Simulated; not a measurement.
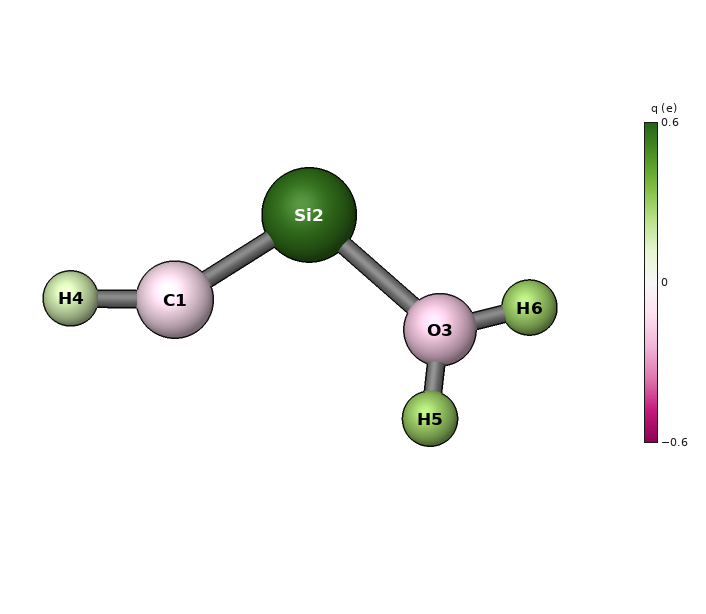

Atoms are coloured by their Mulliken charges. Charge +1, singlet. The computed structure is the end point of a PBE-D4/def2-SVP optimisation. No frequency run is at hand to confirm it as a minimum. Properties computed with RKS PBE-D4/def2-SVP.

> Which atom carries the highest charge (most positive or least negative)?

Si2 (0.56 e).

> And the lowest?

O3 (−0.18 e).

Give the Mulliken charges atom by atom.

```
atom  value (e)
  C1      −0.13
 Si2       0.56
  O3      −0.18
  H4       0.17
  H5       0.29
  H6       0.29
```

Mulliken values depend strongly on the basis set and can even reverse the polarity of a bond.

Time and hardware: the run behind this (6 atoms in its input) took 6.5 s (wall time) on 2 threads of Arm Neoverse V1. The host was shared, and the program was a development build.
